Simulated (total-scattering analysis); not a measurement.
# Nearest neighbours in liquid Cu

The sample is liquid Cu at 960 K, 800 atoms in a periodic box. The method: classical molecular dynamics, EAM Cu potential (Mishin et al., Phys. Rev. B 63, 224106 (2001)). The density is 8.16 g/cm³. All curves are averages over 8.0 ps. How it was made: 800 atoms placed at random at 7.99 g/cm³, melted at 1830 K for 8 ps, cooled at 100 K/ps. This is an undercooled liquid, since Cu melts at about 1358 K.

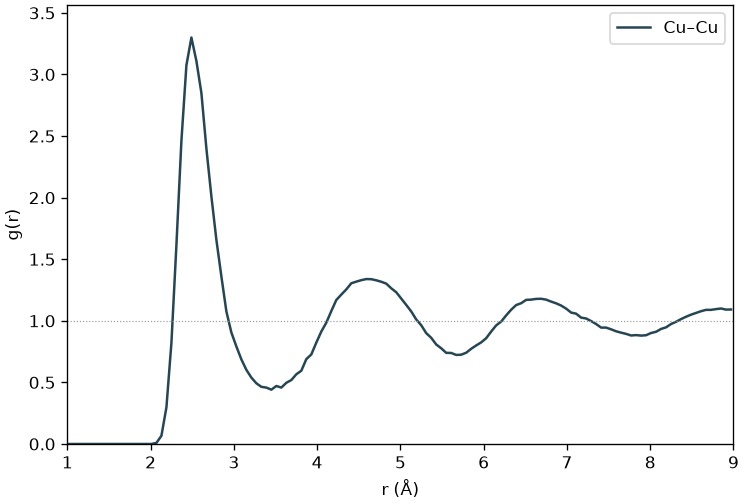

The Cu–Cu curve has its first peak at 2.49 Å and its first minimum at 3.46 Å. Counting up to there gives 13.06 Cu atoms around each Cu. g(r) doesn't fall to zero there (it stays at 0.46), so the count depends somewhat on where the shell is taken to end. At larger r the curves settle towards 1, since the order is only local.

Unless a measurement is named, the values are calculated.

Measured cost: 41 s on 1 thread of Intel Xeon Platinum 8488C (Sapphire Rapids), shared host (LAMMPS, dynamics of 32235 steps in all, Cu, 800 atoms).
